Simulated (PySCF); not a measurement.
**C₅H₆F₃N (SMILES [H]/N=C(/C)CC(F)=C(F)F): density, localisation and related maps**

```xyz
15

C    -1.9982    0.4397   -0.3773
C    -0.9355   -0.0270    0.5582
N    -0.9538    0.3313    1.7563
C     0.1451   -0.9171   -0.0741
C     1.1929   -0.0484   -0.6827
F     0.8971    0.4699   -1.8911
C     2.3422    0.2910   -0.1099
F     3.2709    1.0850   -0.6203
F     2.7150   -0.1739    1.0802
H    -1.5491    0.9316   -1.2383
H    -2.5738   -0.4109   -0.7394
H    -2.6607    1.1301    0.1347
H    -0.1992   -0.0072    2.3479
H    -0.2982   -1.5361   -0.8550
H     0.6008   -1.5501    0.6888
```

Geometry: GFN2-xTB.

Level of theory: PySCF, PBE0/pcSseg-1, SCF density, gas phase, non-relativistic.

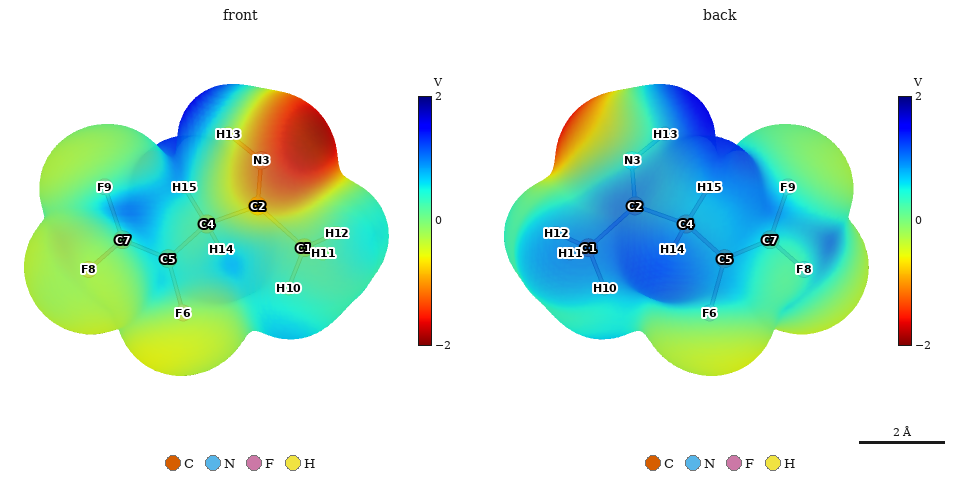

Figure 1. The electrostatic potential painted on the density surface at 0.002 e/bohr³, seen from the front and from behind; the colour scale runs from red (negative) to blue (positive).

### Which sites attract a positive test charge, and which a negative one?

A positive charge is drawn to the negative regions and a negative charge to the positive ones. The most negative region (about −1.9 V) lies over N3, the most positive (about +1.5 V) over H13. N3 is a likely acceptor of a hydrogen bond.

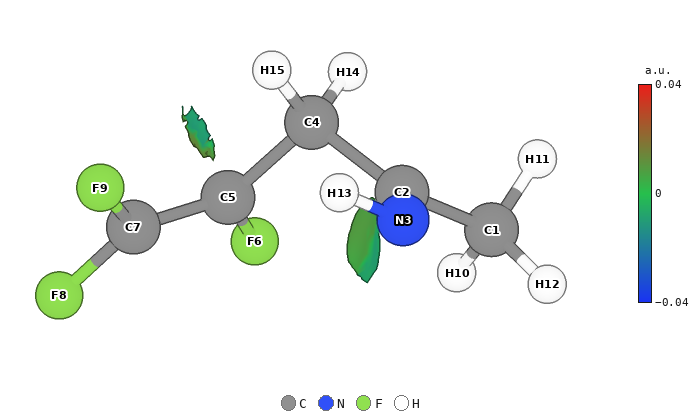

Figure 2. Non-covalent interaction (NCI) plot: the surface where the reduced density gradient is 0.6, for densities under 0.05 a.u., coloured by sign(λ₂)ρ; seen from one side.

### Which non-covalent interactions does the plot reveal?

Between H10 and C1 on one side and F6 on the other: a weak contact, attractive (blue-green) on one side and crowded (olive to red) on the other; near H15, F9 and C4: mostly steric crowding (olive to red).

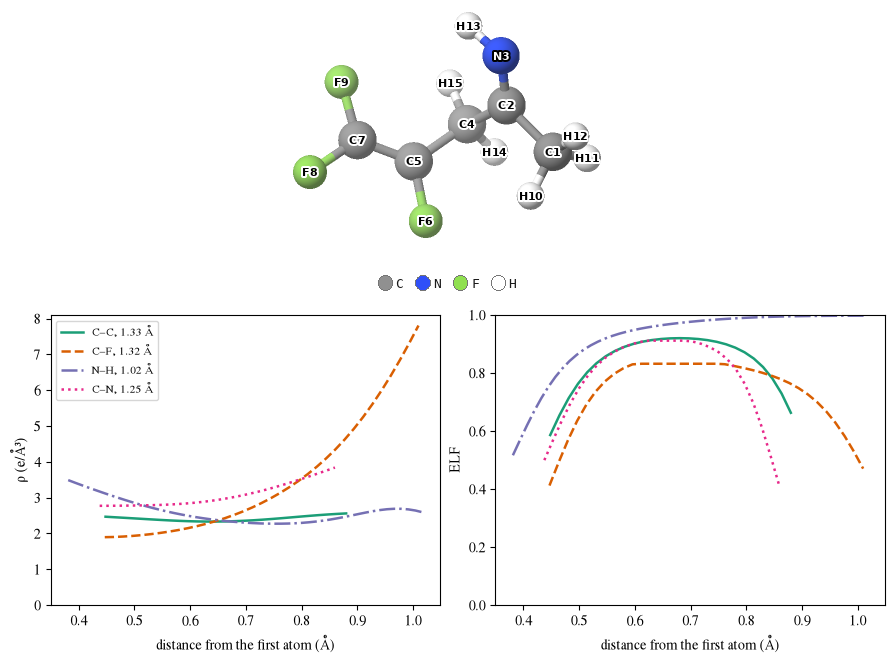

Figure 3. Electron density and electron localisation function along straight lines between neighbouring atoms. The curves leave out the atomic cores. The structure is drawn too.

### Compare the contacts.

C–C (1.33 Å): the density is about 2.3 e/Å³ at the midpoint; the ELF peaks at about 0.90 between the atoms (a short, multiple covalent bond).
C–F (1.32 Å): the density is about 2.4 e/Å³ at the midpoint; the ELF peaks at about 0.85 between the atoms, as expected for a polar covalent bond.
N–H (1.02 Å): ρ is about 2.8 e/Å³ halfway; the ELF climbs to about 1 towards the hydrogen, as it does in any bond to H: a covalent bond by its length.
C–N (1.25 Å): ρ at the midpoint is about 2.9 e/Å³; the ELF peaks at about 0.90 between the atoms; a short, multiple covalent bond.

Timing: the PBE0/pcSseg-1 NMR shielding run behind this (15 atoms in its input) took 28 s of wall time on one thread of Arm Neoverse V2, with a peak memory of 0.82 GiB. The host was shared, so the time is rough.
